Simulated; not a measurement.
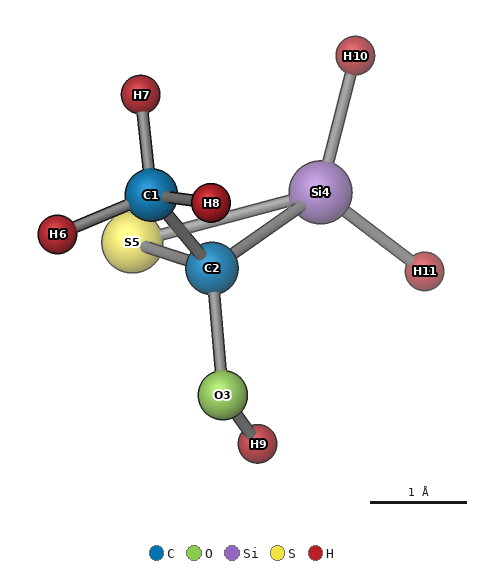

*The structure (ball-and-stick view, seen at a tilt; atoms are numbered from 1 in the order of the input).*

## Run report: C2H6OSSi, single-point calculation

The run: single-point calculation of C2H6OSSi. Method and program: RKS B97/6-31G*.

The geometry comes from this level: PBE0-D4/def2-TZVP.

Input file:
```yaml
crystal:
  periodic: [true, true, true]
  atoms:
    - {symbol: C, position_ang: [-1.355926, -0.183697, 0.523601]}
    - {symbol: C, position_ang: [0.097103, 0.139110, 0.333481]}
    - {symbol: O, position_ang: [0.426609, 1.217916, 1.137769]}
    - {symbol: Si, position_ang: [1.009755, -0.261026, -1.237742]}
    - {symbol: S, position_ang: [1.255326, -1.368588, 0.520208]}
    - {symbol: H, position_ang: [-1.555728, -0.418526, 1.572327]}
    - {symbol: H, position_ang: [-1.655540, -1.032714, -0.089619]}
    - {symbol: H, position_ang: [-1.957157, 0.685984, 0.245897]}
    - {symbol: H, position_ang: [1.367369, 1.402058, 1.057694]}
    - {symbol: H, position_ang: [0.324339, -0.883363, -2.395455]}
    - {symbol: H, position_ang: [2.109249, 0.645846, -1.647559]}
basis:
  gaussian: {orbitals: "6-31G*"}
hamiltonian: {xc: {name: B97}, pseudopotentials: {relativity: none}}
```

Machine: 4 threads of Arm Neoverse V2, 23 GiB of memory available, shared host.

Launched with:
```bash
dft run in.yaml --threads 4 --pin off --events-out ev --progress --plain --max-ram 10444MiB
```

What the program printed:
```
Error: YAML parse error: error: line 2 column 3: crystal: missing field `lattice` (a structure is typed as `lattice` and `atoms`, a molecule's as `atoms` in Å alone, or read from a run's directory, `checkpoint`)
 --> <input>:2:3
  |
1 | crystal:
2 |   periodic: [true, true, true]
  |   ^ crystal: missing field `lattice` (a structure is typed as `lattice` and `atoms`, a molecule's as `atoms` in Å alone, or read from a run's directory, `checkpoint`)
3 |   atoms:
4 |     - {symbol: C, position_ang: [-1.355926, -0.183697, 0.523601]}
  |
```

Outcome:

| quantity | value |
| --- | --- |
| outcome | refused by the program |

What went wrong:

A setting was made wrong on purpose: periodic. The program refused the input: “YAML parse error: error: line 2 column 3: crystal: missing field `lattice` (a structure is typed as `lattice` and `atoms`, a molecule's as `atoms` in Å alone, or read from a run's directory, `checkpoint`) --> <input>:2:3 | 1 | crystal: 2 | periodic: [true, true, true] | ^ crystal: missing field `lattice` (a structure …”

Cost: the run behind this (11 atoms in its input) lasted 0.05 s of wall time on 4 threads of Arm Neoverse V2. The machine was shared, so the time is rough. The program was a development build.
